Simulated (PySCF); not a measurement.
**tetrasilane (Si₄H₁₀): NMR shifts at several levels of theory**

Aim: compute the NMR shifts of tetrasilane (Si₄H₁₀) (`[SiH3][SiH2][SiH2][SiH3]`) at several levels, and see how far they spread and what each costs.

The runs use PySCF 2.14.0, with density-fitted response routines of our own; the level of theory stands in each step. All values are computed, except where a source is named. Atoms count from 0, in the outputs and in this text.

**1. Starting geometry**

14 atoms, charge 0, multiplicity 1; geometry from: GFN2-xTB. The atoms were then displaced at random by about 0.01 Å, so the start is not that level's minimum.

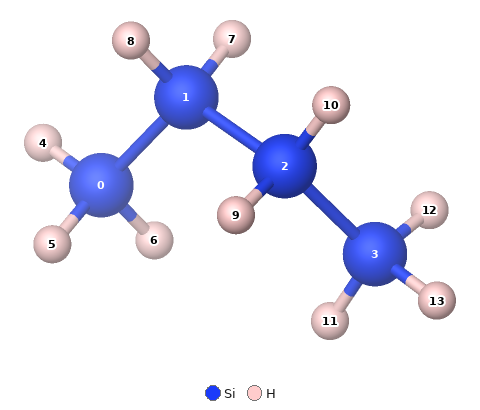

The starting geometry (silicon blue, hydrogen pink), atoms numbered.

**2. Geometry optimisation at PBE0-D3(BJ)/def2-SVP**

The job: settings as JSON, then the geometry in Å.

```
{"job": {"xc": "PBE0", "basis": "def2-SVP", "d3": "d3bj", "grid": 1, "shake": 0.01, "kind": "geom"}, "charge": 0, "multiplicity": 1}
Si     2.170420     0.969010     0.889880
Si     1.270250    -0.874080    -0.170940
Si    -1.017950    -1.218330     0.173600
Si    -2.323610     0.551750    -0.439510
H      3.572610     1.218200     0.631040
H      1.985280     0.923410     2.338150
H      1.465980     2.210580     0.456370
H      1.528760    -0.754320    -1.624130
H      2.057650    -2.054950     0.219430
H     -1.212460    -1.515810     1.619940
H     -1.463930    -2.452680    -0.469540
H     -1.981230     1.772380     0.290500
H     -2.257930     0.866210    -1.872820
H     -3.800990     0.343570    -0.179160
```

Started as:

```bash
$ OMP_NUM_THREADS=1 python probes_run.py task.json out
```

One launch serves the whole session: the jobs run in the order shown.

The program printed:

```text
step   0  E = -1163.10649887  max force = 0.023122
step   1  E = -1163.11389689  max force = 0.001792
step   2  E = -1163.11415310  max force = 0.000909
step   3  E = -1163.11429190  max force = 0.000569
step   4  E = -1163.11432036  max force = 0.000463
step   5  E = -1163.11433693  max force = 0.000164
step   6  E = -1163.11434038  max force = 0.000118
optimisation converged
```

It took 38 s on 1 thread of Arm Neoverse V2, shared host; peak memory 0.51 GiB.

Step by step:

```tsv
step	energy from step 0 (eV)	largest force component (eV/Å)
0	0.0000	1.1890
1	-0.2013	0.0921
2	-0.2083	0.0467
3	-0.2121	0.0293
4	-0.2128	0.0238
5	-0.2133	0.0084
6	-0.2134	0.0061
```

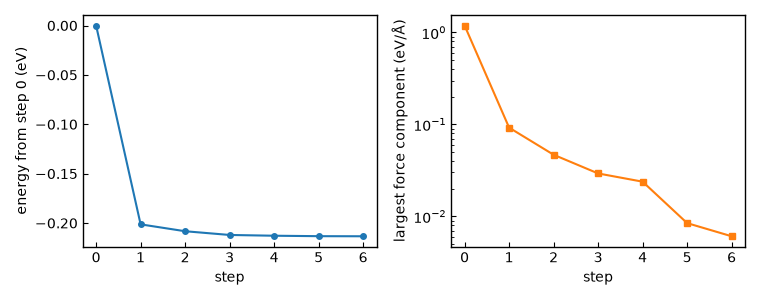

Energy and force, step by step.

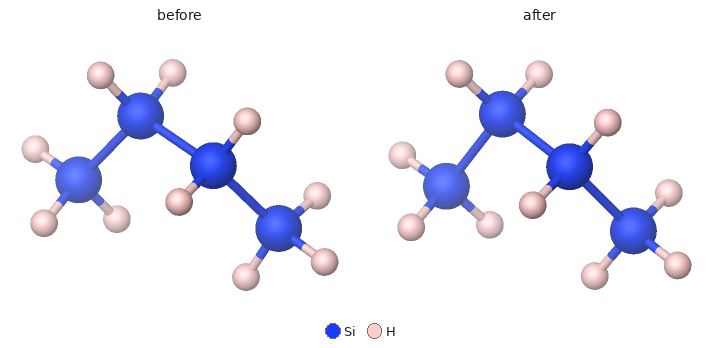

Before and after, at one scale.

Close pairs (by a distance rule), those that changed most:

```tsv
bond	before (Å)	after (Å)	change (Å)
Si2–Si3	2.283	2.346	+0.062
Si0–H4	1.447	1.495	+0.048
Si0–Si1	2.309	2.346	+0.037
Si2–H10	1.462	1.497	+0.036
Si0–H5	1.461	1.496	+0.035
Si3–H11	1.463	1.496	+0.033
Si3–H12	1.469	1.496	+0.027
Si1–H8	1.472	1.497	+0.025
```

The end geometry stands in the next job.

```tsv
at the end point	value
point group (found at 0.08 Å tolerance)	C2
rotational constants (GHz, main isotopes)	3.156, 1.227, 0.981
dipole moment (D)	0.10
```

**3. NMR shieldings: PBE0/pcSseg-1**

The job: settings as JSON, then the geometry in Å.

```
{"job": {"kind": "nmr", "xc": "PBE0", "basis": "pcSseg-1", "pop": false}, "charge": 0, "multiplicity": 1}
Si     1.991801     1.031695     0.844348
Si     1.285089    -0.918902    -0.250793
Si    -0.975781    -1.293533     0.251850
Si    -2.219729     0.591012    -0.383625
H      3.432653     1.318904     0.566569
H      1.803143     0.876078     2.319813
H      1.169433     2.190399     0.377696
H      1.437174    -0.741224    -1.730156
H      2.124704    -2.082199     0.178068
H     -1.119356    -1.506854     1.727496
H     -1.486929    -2.509635    -0.456552
H     -1.726651     1.789207     0.363332
H     -2.044895     0.837140    -1.848497
H     -3.674634     0.405529    -0.093139
```

With the program's defaults for keys left out, this is: GIAO PBE0/pcSseg-1 NMR shielding, non-relativistic, gas phase.

The program printed:

```text
coarse grid: 12696 points
cycle   1  E = -1163.4016934819  dE = -3.963e-01  |g| = 1.411e-01  |ddm| = 3.173e+00
cycle   2  E = -1163.4055259654  dE = -3.832e-03  |g| = 6.798e-02  |ddm| = 2.378e-01
cycle   3  E = -1163.4063508549  dE = -8.249e-04  |g| = 1.764e-02  |ddm| = 9.790e-02
cycle   4  E = -1163.4064586310  dE = -1.078e-04  |g| = 4.665e-03  |ddm| = 3.384e-02
cycle   5  E = -1163.4064674988  dE = -8.868e-06  |g| = 6.264e-04  |ddm| = 8.547e-03
final grid: 101424 points
cycle   6  E = -1163.4270307083  dE = -9.302e-06  |g| = 1.995e-03  |ddm| = 1.172e-02
cycle   7  E = -1163.4270308967  dE = -1.884e-07  |g| = 1.006e-03  |ddm| = 2.327e-03
cycle   8  E = -1163.4270310468  dE = -1.501e-07  |g| = 1.545e-04  |ddm| = 1.146e-03
cycle   9  E = -1163.4270310556  dE = -8.862e-09  |g| = 2.265e-05  |ddm| = 2.666e-04
cycle  10  E = -1163.4270310558  dE = -1.960e-10  |g| = 6.819e-06  |ddm| = 5.071e-05
converged SCF energy = -1163.4270310558

GIAO shielding tensors (ppm)
atom      isotropic    diamagn.    paramagn.     s11        s22        s33       span
  0 Si     457.870     880.138    -422.268    452.168    457.450    463.991     11.824
  1 Si     467.074     881.336    -414.262    459.777    467.595    473.849     14.072
  2 Si     467.083     881.339    -414.255    459.756    467.744    473.750     13.993
  3 Si     457.893     880.160    -422.267    452.222    457.424    464.034     11.812
  4 H       27.548      28.328      -0.780     24.074     24.964     33.607      9.532
  5 H       27.735      29.091      -1.357     24.444     25.939     32.821      8.377
  6 H       27.644      29.610      -1.966     23.708     27.073     32.151      8.443
  7 H       27.811      29.845      -2.034     24.592     25.521     33.319      8.727
  8 H       27.627      29.247      -1.620     23.955     25.125     33.801      9.846
  9 H       27.810      29.799      -1.989     24.593     25.529     33.309      8.715
 10 H       27.628      29.271      -1.643     23.951     25.127     33.807      9.856
 11 H       27.643      29.594      -1.950     23.708     27.070     32.152      8.444
 12 H       27.735      29.179      -1.444     24.443     25.939     32.822      8.379
 13 H       27.550      28.335      -0.785     24.077     24.965     33.608      9.531
```

Run time: 11 s. Hardware: 1 thread of Arm Neoverse V2, shared host; peak memory 0.82 GiB.

Shifts follow as δ = σ(reference) − σ, with reference shieldings (ppm) from runs at the same level and on the same kind of geometry: 1H TMS 31.27, 29Si TMS 352.0. The references are single molecules in the gas phase. Atoms listed in one row are averaged.

```tsv
atoms	environment	σ (ppm)	δ (ppm)
H4, H5, H6, H11, H12, H13	hydrogen on a silicon bonded to Si	27.64	3.62
H7, H8, H9, H10	hydrogen on a silicon bonded to 2 Si	27.72	3.55
Si0, Si3	silicon bonded to Si, 3 H	457.9	-105.9
Si1, Si2	silicon bonded to 2 Si, 2 H	467.1	-115.1
```

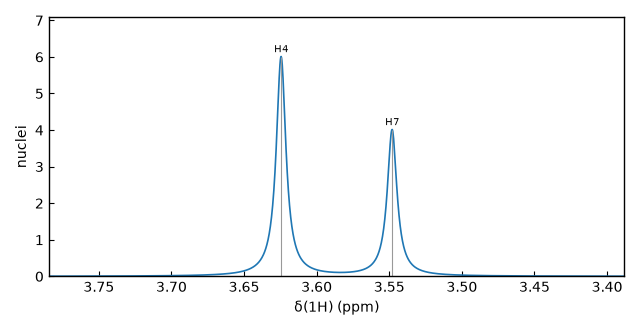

1H lines at the computed shifts, without couplings. Lines are broadened to a width of 0.01 ppm (Lorentzian).

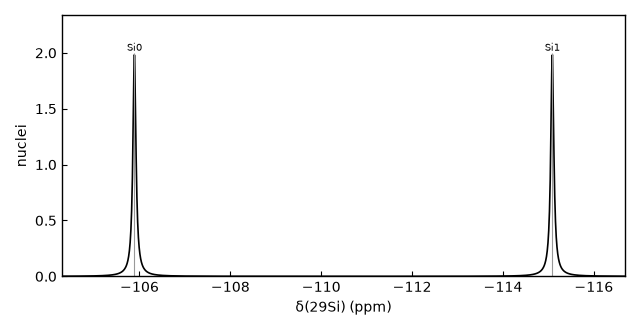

29Si lines at the computed shifts, without couplings. Lines are broadened to a width of 0.08 ppm (Lorentzian).

**4. Nuclear shieldings: mPW1PW91/pcSseg-1**

The job, as its differences from that of step 3:

```diff
@@ -1,2 +1,2 @@
-{"job": {"kind": "nmr", "xc": "PBE0", "basis": "pcSseg-1", "pop": false}, "charge": 0, "multiplicity": 1}
+{"job": {"kind": "nmr", "xc": "mPW1PW91", "basis": "pcSseg-1", "pop": false}, "charge": 0, "multiplicity": 1}
 Si     1.991801     1.031695     0.844348
```

Level: GIAO mPW1PW91/pcSseg-1 NMR shielding, non-relativistic, gas phase.

The program printed:

```text
coarse grid: 12696 points
cycle   1  E = -1163.9523663844  dE = -3.994e-01  |g| = 1.351e-01  |ddm| = 3.172e+00
cycle   2  E = -1163.9563266734  dE = -3.960e-03  |g| = 6.573e-02  |ddm| = 2.495e-01
cycle   3  E = -1163.9571809648  dE = -8.543e-04  |g| = 1.822e-02  |ddm| = 1.008e-01
cycle   4  E = -1163.9572956460  dE = -1.147e-04  |g| = 4.430e-03  |ddm| = 3.397e-02
cycle   5  E = -1163.9573035103  dE = -7.864e-06  |g| = 6.199e-04  |ddm| = 8.144e-03
final grid: 101424 points
cycle   6  E = -1163.9744969429  dE = -8.976e-06  |g| = 8.598e-04  |ddm| = 1.215e-02
cycle   7  E = -1163.9744970440  dE = -1.011e-07  |g| = 3.787e-04  |ddm| = 1.705e-03
cycle   8  E = -1163.9744970905  dE = -4.649e-08  |g| = 1.595e-04  |ddm| = 8.456e-04
cycle   9  E = -1163.9744970996  dE = -9.097e-09  |g| = 1.492e-05  |ddm| = 2.467e-04
cycle  10  E = -1163.9744970997  dE = -6.185e-11  |g| = 3.616e-06  |ddm| = 2.920e-05
converged SCF energy = -1163.9744970997

GIAO shielding tensors (ppm)
atom      isotropic    diamagn.    paramagn.     s11        s22        s33       span
  0 Si     454.518     880.226    -425.708    448.817    453.926    460.812     11.995
  1 Si     463.851     881.474    -417.624    456.604    464.399    470.548     13.944
  2 Si     463.859     881.475    -417.616    456.586    464.549    470.441     13.855
  3 Si     454.538     880.249    -425.711    448.864    453.898    460.853     11.989
  4 H       27.627      28.392      -0.765     24.182     25.055     33.645      9.463
  5 H       27.812      29.189      -1.377     24.542     26.029     32.864      8.322
  6 H       27.723      29.736      -2.013     23.816     27.152     32.202      8.386
  7 H       27.892      29.956      -2.064     24.694     25.617     33.365      8.671
  8 H       27.710      29.323      -1.613     24.070     25.218     33.843      9.773
  9 H       27.892      29.902      -2.010     24.695     25.625     33.355      8.659
 10 H       27.711      29.349      -1.638     24.066     25.220     33.848      9.782
 11 H       27.723      29.717      -1.994     23.816     27.149     32.203      8.386
 12 H       27.812      29.284      -1.472     24.541     26.029     32.866      8.324
 13 H       27.628      28.398      -0.770     24.184     25.056     33.646      9.462
```

Run time: 11 s. Hardware: 1 thread of Arm Neoverse V2, shared host; peak memory 0.84 GiB.

In short: δ Si0 -103.7, Si1 -113.0, H4 3.60, H7 3.52 ppm (means over like atoms).

**5. Shielding tensors: WP04/pcSseg-1**

The job, as its differences from that of step 4:

```diff
@@ -1,2 +1,2 @@
-{"job": {"kind": "nmr", "xc": "mPW1PW91", "basis": "pcSseg-1", "pop": false}, "charge": 0, "multiplicity": 1}
+{"job": {"kind": "nmr", "xc": "WP04", "basis": "pcSseg-1", "pop": false}, "charge": 0, "multiplicity": 1}
 Si     1.991801     1.031695     0.844348
```

Level: GIAO WP04/pcSseg-1 NMR shielding, non-relativistic, gas phase.

The program printed:

```text
coarse grid: 12696 points
cycle   1  E = -1177.3061019658  dE = -4.537e-01  |g| = 2.643e-01  |ddm| = 3.259e+00
cycle   2  E = -1177.3161369710  dE = -1.004e-02  |g| = 1.052e-01  |ddm| = 4.616e-01
cycle   3  E = -1177.3172584483  dE = -1.121e-03  |g| = 9.983e-03  |ddm| = 1.056e-01
cycle   4  E = -1177.3172793952  dE = -2.095e-05  |g| = 5.233e-03  |ddm| = 2.556e-02
cycle   5  E = -1177.3172899877  dE = -1.059e-05  |g| = 1.025e-03  |ddm| = 1.009e-02
cycle   6  E = -1177.3172903457  dE = -3.581e-07  |g| = 1.707e-04  |ddm| = 1.560e-03
final grid: 101424 points
cycle   7  E = -1177.3383553764  dE = -5.370e-06  |g| = 2.501e-03  |ddm| = 1.220e-02
cycle   8  E = -1177.3383554828  dE = -1.064e-07  |g| = 1.940e-03  |ddm| = 5.059e-03
cycle   9  E = -1177.3383564013  dE = -9.185e-07  |g| = 2.524e-04  |ddm| = 2.775e-03
cycle  10  E = -1177.3383564274  dE = -2.606e-08  |g| = 2.763e-05  |ddm| = 4.290e-04
cycle  11  E = -1177.3383564276  dE = -2.442e-10  |g| = 7.755e-06  |ddm| = 5.429e-05
converged SCF energy = -1177.3383564276

GIAO shielding tensors (ppm)
atom      isotropic    diamagn.    paramagn.     s11        s22        s33       span
  0 Si     425.453     882.602    -457.150    417.831    421.640    436.887     19.056
  1 Si     428.803     884.323    -455.520    422.494    429.407    434.508     12.015
  2 Si     428.813     884.294    -455.481    422.478    429.350    434.612     12.135
  3 Si     425.470     882.657    -457.187    417.817    421.664    436.929     19.113
  4 H       28.371      29.016      -0.645     25.269     25.983     33.860      8.591
  5 H       28.548      30.466      -1.918     25.582     26.910     33.152      7.570
  6 H       28.482      31.562      -3.080     24.945     27.903     32.598      7.653
  7 H       28.637      31.372      -2.735     25.771     26.563     33.577      7.807
  8 H       28.470      30.012      -1.543     25.241     26.168     34.000      8.759
  9 H       28.637      31.144      -2.506     25.772     26.571     33.569      7.797
 10 H       28.471      30.092      -1.622     25.237     26.170     34.005      8.768
 11 H       28.482      31.503      -3.021     24.946     27.900     32.599      7.654
 12 H       28.549      30.703      -2.154     25.582     26.910     33.154      7.572
 13 H       28.372      29.006      -0.634     25.271     25.983     33.861      8.590
```

Wall time 12 s (1 thread of Arm Neoverse V2, shared host); peak memory 0.83 GiB.

Key values: δ Si0 -86.8, Si1 -90.1, H4 3.10, H7 3.01 ppm (means over like atoms).

**6. NMR shieldings: B97-2/pcSseg-1**

The job, as its differences from that of step 5:

```diff
@@ -1,2 +1,2 @@
-{"job": {"kind": "nmr", "xc": "WP04", "basis": "pcSseg-1", "pop": false}, "charge": 0, "multiplicity": 1}
+{"job": {"kind": "nmr", "xc": "B97-2", "basis": "pcSseg-1", "pop": false}, "charge": 0, "multiplicity": 1}
 Si     1.991801     1.031695     0.844348
```

With the program's defaults for keys left out, this is: GIAO B97-2/pcSseg-1 NMR shielding, non-relativistic, gas phase.

The program printed:

```text
coarse grid: 12696 points
cycle   1  E = -1163.9645446114  dE = -4.006e-01  |g| = 1.215e-01  |ddm| = 3.182e+00
cycle   2  E = -1163.9685054507  dE = -3.961e-03  |g| = 5.871e-02  |ddm| = 2.576e-01
cycle   3  E = -1163.9693663598  dE = -8.609e-04  |g| = 2.089e-02  |ddm| = 1.062e-01
cycle   4  E = -1163.9695247202  dE = -1.584e-04  |g| = 3.473e-03  |ddm| = 3.688e-02
cycle   5  E = -1163.9695293664  dE = -4.646e-06  |g| = 7.175e-04  |ddm| = 6.820e-03
final grid: 101424 points
cycle   6  E = -1163.9818691451  dE = -2.602e-05  |g| = 4.851e-03  |ddm| = 1.627e-02
cycle   7  E = -1163.9818700822  dE = -9.371e-07  |g| = 1.661e-03  |ddm| = 3.380e-03
cycle   8  E = -1163.9818703214  dE = -2.392e-07  |g| = 3.217e-04  |ddm| = 1.705e-03
cycle   9  E = -1163.9818703620  dE = -4.058e-08  |g| = 2.783e-05  |ddm| = 5.377e-04
cycle  10  E = -1163.9818703621  dE = -1.451e-10  |g| = 6.224e-06  |ddm| = 4.545e-05
converged SCF energy = -1163.9818703621

GIAO shielding tensors (ppm)
atom      isotropic    diamagn.    paramagn.     s11        s22        s33       span
  0 Si     458.796     880.294    -421.497    453.156    457.941    465.292     12.136
  1 Si     467.544     881.574    -414.030    460.398    468.250    473.983     13.585
  2 Si     467.549     881.574    -414.024    460.376    468.393    473.879     13.504
  3 Si     458.817     880.319    -421.501    453.194    457.926    465.333     12.139
  4 H       27.725      28.514      -0.789     24.325     25.180     33.670      9.344
  5 H       27.908      29.350      -1.442     24.681     26.148     32.896      8.215
  6 H       27.819      29.929      -2.110     23.957     27.256     32.245      8.288
  7 H       27.994      30.123      -2.129     24.841     25.743     33.398      8.556
  8 H       27.813      29.444      -1.631     24.226     25.344     33.870      9.644
  9 H       27.994      30.057      -2.064     24.843     25.751     33.388      8.545
 10 H       27.815      29.476      -1.661     24.222     25.347     33.875      9.653
 11 H       27.819      29.908      -2.089     23.958     27.253     32.246      8.288
 12 H       27.908      29.454      -1.546     24.680     26.148     32.897      8.217
 13 H       27.727      28.518      -0.792     24.328     25.181     33.671      9.343
```

Run time: 11 s. Hardware: 1 thread of Arm Neoverse V2, shared host; peak memory 0.84 GiB.

In short: δ Si0 -101.4, Si1 -110.1, H4 3.56, H7 3.47 ppm (means over like atoms).

**7. NMR shieldings: BHandHLYP/pcSseg-1**

The job, as its differences from that of step 6:

```diff
@@ -1,2 +1,2 @@
-{"job": {"kind": "nmr", "xc": "B97-2", "basis": "pcSseg-1", "pop": false}, "charge": 0, "multiplicity": 1}
+{"job": {"kind": "nmr", "xc": "BHandHLYP", "basis": "pcSseg-1", "pop": false}, "charge": 0, "multiplicity": 1}
 Si     1.991801     1.031695     0.844348
```

Method: GIAO BHandHLYP/pcSseg-1 NMR shielding, non-relativistic, gas phase.

The program printed:

```text
coarse grid: 12696 points
cycle   1  E = -1163.8828299187  dE = -4.488e-01  |g| = 1.919e-01  |ddm| = 3.123e+00
cycle   2  E = -1163.8969828205  dE = -1.415e-02  |g| = 7.322e-02  |ddm| = 3.346e-01
cycle   3  E = -1163.8985135717  dE = -1.531e-03  |g| = 2.421e-02  |ddm| = 1.437e-01
cycle   4  E = -1163.8987095487  dE = -1.960e-04  |g| = 2.999e-03  |ddm| = 4.021e-02
cycle   5  E = -1163.8987126060  dE = -3.057e-06  |g| = 4.279e-04  |ddm| = 5.026e-03
final grid: 101424 points
cycle   6  E = -1163.9092174516  dE = -2.265e-06  |g| = 9.118e-04  |ddm| = 7.450e-03
cycle   7  E = -1163.9092175725  dE = -1.209e-07  |g| = 4.975e-04  |ddm| = 1.636e-03
cycle   8  E = -1163.9092176213  dE = -4.883e-08  |g| = 3.193e-05  |ddm| = 5.980e-04
cycle   9  E = -1163.9092176217  dE = -4.143e-10  |g| = 1.228e-05  |ddm| = 9.519e-05
converged SCF energy = -1163.9092176217

GIAO shielding tensors (ppm)
atom      isotropic    diamagn.    paramagn.     s11        s22        s33       span
  0 Si     458.613     879.086    -420.472    453.143    457.523    465.175     12.032
  1 Si     465.658     880.441    -414.783    458.529    466.053    472.392     13.863
  2 Si     465.654     880.443    -414.789    458.485    466.191    472.285     13.800
  3 Si     458.626     879.110    -420.484    453.160    457.501    465.217     12.058
  4 H       27.867      28.564      -0.697     24.451     25.315     33.835      9.384
  5 H       28.058      29.430      -1.372     24.826     26.279     33.070      8.244
  6 H       27.982      30.047      -2.065     24.131     27.365     32.450      8.319
  7 H       28.186      30.207      -2.020     25.044     25.917     33.598      8.554
  8 H       28.002      29.467      -1.465     24.442     25.510     34.055      9.613
  9 H       28.186      30.130      -1.944     25.045     25.925     33.588      8.543
 10 H       28.003      29.506      -1.503     24.438     25.512     34.060      9.622
 11 H       27.981      30.021      -2.040     24.131     27.362     32.450      8.319
 12 H       28.059      29.540      -1.481     24.826     26.279     33.071      8.245
 13 H       27.869      28.565      -0.697     24.454     25.316     33.836      9.382
```

Run time: 11 s. Hardware: 1 thread of Arm Neoverse V2, shared host; peak memory 0.82 GiB.

In short: δ Si0 -100.2, Si1 -107.2, H4 3.47, H7 3.35 ppm (means over like atoms).

**8. Nuclear shieldings: CAM-B3LYP/pcSseg-1**

The job, as its differences from that of step 7:

```diff
@@ -1,2 +1,2 @@
-{"job": {"kind": "nmr", "xc": "BHandHLYP", "basis": "pcSseg-1", "pop": false}, "charge": 0, "multiplicity": 1}
+{"job": {"kind": "nmr", "xc": "CAM-B3LYP", "basis": "pcSseg-1", "pop": false}, "charge": 0, "multiplicity": 1}
 Si     1.991801     1.031695     0.844348
```

With the program's defaults for keys left out, this is: GIAO CAM-B3LYP/pcSseg-1 NMR shielding, non-relativistic, gas phase.

The program printed:

```text
coarse grid: 12696 points
cycle   1  E = -1163.9095550488  dE = -4.475e-01  |g| = 1.871e-01  |ddm| = 3.147e+00
cycle   2  E = -1163.9213479482  dE = -1.179e-02  |g| = 8.566e-02  |ddm| = 3.224e-01
cycle   3  E = -1163.9232024997  dE = -1.855e-03  |g| = 2.128e-02  |ddm| = 1.411e-01
cycle   4  E = -1163.9233524502  dE = -1.500e-04  |g| = 2.717e-03  |ddm| = 3.944e-02
cycle   5  E = -1163.9233548039  dE = -2.354e-06  |g| = 5.938e-04  |ddm| = 4.773e-03
final grid: 101424 points
cycle   6  E = -1163.9393983223  dE = -2.450e-06  |g| = 1.034e-03  |ddm| = 6.748e-03
cycle   7  E = -1163.9393984407  dE = -1.183e-07  |g| = 5.740e-04  |ddm| = 1.522e-03
cycle   8  E = -1163.9393984870  dE = -4.637e-08  |g| = 2.962e-05  |ddm| = 5.730e-04
cycle   9  E = -1163.9393984874  dE = -3.865e-10  |g| = 1.259e-05  |ddm| = 1.040e-04
converged SCF energy = -1163.9393984874

GIAO shielding tensors (ppm)
atom      isotropic    diamagn.    paramagn.     s11        s22        s33       span
  0 Si     450.079     879.931    -429.852    444.294    449.081    456.861     12.566
  1 Si     456.855     881.201    -424.346    449.846    457.885    462.835     12.989
  2 Si     456.851     881.194    -424.343    449.805    458.013    462.736     12.932
  3 Si     450.095     879.961    -429.866    444.327    449.056    456.903     12.576
  4 H       27.709      28.385      -0.676     24.304     25.185     33.638      9.333
  5 H       27.894      29.359      -1.464     24.678     26.134     32.871      8.192
  6 H       27.806      30.051      -2.245     23.955     27.231     32.233      8.277
  7 H       28.003      30.123      -2.120     24.883     25.765     33.361      8.477
  8 H       27.825      29.251      -1.426     24.271     25.378     33.826      9.554
  9 H       28.003      30.017      -2.015     24.885     25.773     33.351      8.466
 10 H       27.826      29.297      -1.471     24.267     25.380     33.831      9.564
 11 H       27.806      30.021      -2.215     23.956     27.228     32.233      8.278
 12 H       27.894      29.489      -1.594     24.678     26.134     32.872      8.194
 13 H       27.710      28.385      -0.674     24.307     25.186     33.639      9.332
```

It took 15 s on 1 thread of Arm Neoverse V2, shared host; peak memory 0.88 GiB.

Key values: δ Si0 -106.7, Si1 -113.4, H4 3.52, H7 3.41 ppm (means over like atoms).

(Part 1 of 2 ends here.)
